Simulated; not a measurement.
AlFH$_{3}$NO (SMILES [NH2][Al]([OH])[F])

```xyz
7

N    -0.1352    1.2410   -0.4811
Al    0.2111   -0.3861    0.1133
O     1.7055   -0.6993    0.8849
F    -0.9310   -1.5998   -0.0885
H    -0.9912    1.5132   -0.9655
H     0.5005    2.0353   -0.3970
H     1.9393   -1.5775    1.2211
```

The calculation used an electronic-structure code, RKS PBE-D4/def2-SVP.

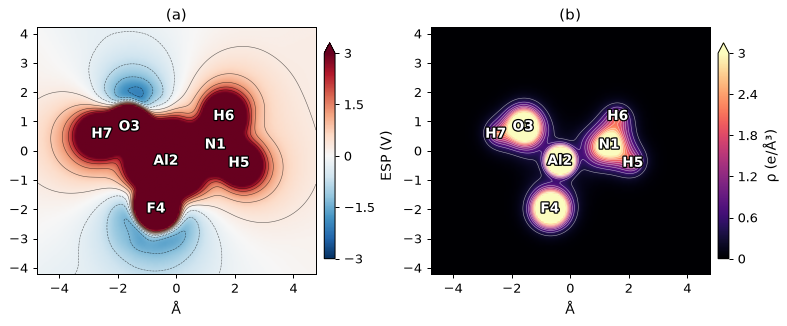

Figure 1. (a) electrostatic potential; (b) electron density on the molecular plane.

### Interpret the plot.

Atoms in the plane: N, Al, O, F and H. Al–F (1.68 Å): the density is about 0.77 e/Å³ at the midpoint. Al–O (1.71 Å): ρ at the midpoint is about 0.83 e/Å³. Al–N (1.77 Å): ρ at the midpoint is about 0.83 e/Å³. O–H (0.97 Å): ρ is about 3.6 e/Å³ halfway. N–H (1.02 Å): ρ at the midpoint is about 2.7 e/Å³. In this plane, outside the dense part of the molecule, the potential is most negative (−2.0 V) near O3.

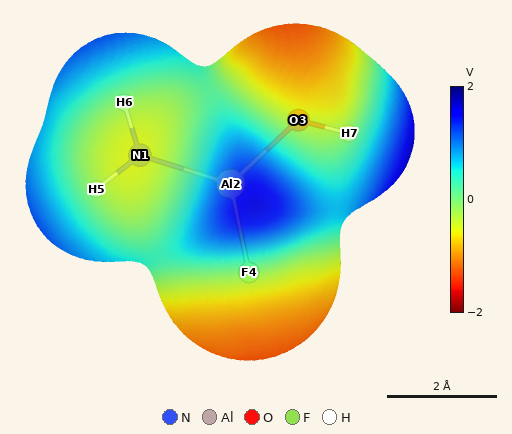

Figure 2. The electrostatic potential painted on the density surface at 0.001 e/bohr³, seen across its widest extent; the colour scale runs from red (negative) to blue (positive).

### Which sites attract a positive test charge, and which a negative one?

A positive charge is drawn to the negative regions and a negative charge to the positive ones. The most negative region (about −1.3 V, or −30 kcal/mol for a unit charge) lies over O3 and F4, the most positive (about +1.7 V, or +39 kcal/mol for a unit charge) over H7.

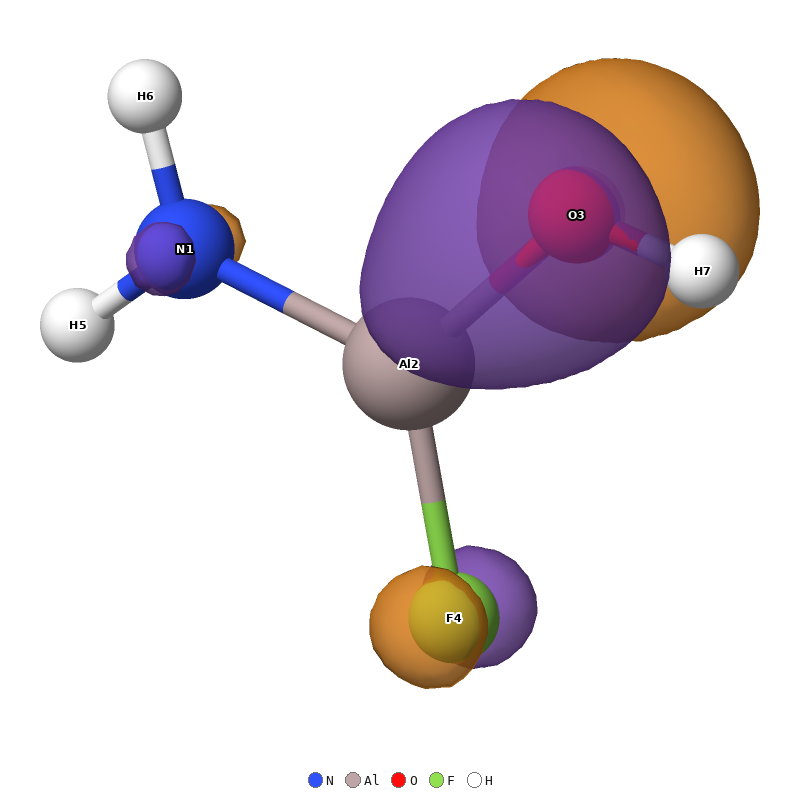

Figure 3. The HOMO−1 at ±0.15 Å⁻³ᐟ² (orange and purple are the two phases), seen at a tilt.

### What is the character of this orbital?

By Hirshfeld shares it lies mainly on O3 (about 75 %); it changes sign across the molecular plane (π type). Its energy is −7.17 eV.

The PBE-D4/def2-SVP relaxation behind this (7 atoms in its input) needed 44 s on one thread of Intel Xeon Platinum 8488C (Sapphire Rapids), with a peak memory of 0.17 GiB. The command was `dft run input.yaml --threads 1 --pin off --max-ram 2048MiB --backend cpu --events-out ev --progress --plain --runs-dir out`. The host was shared, and the program was a development build.
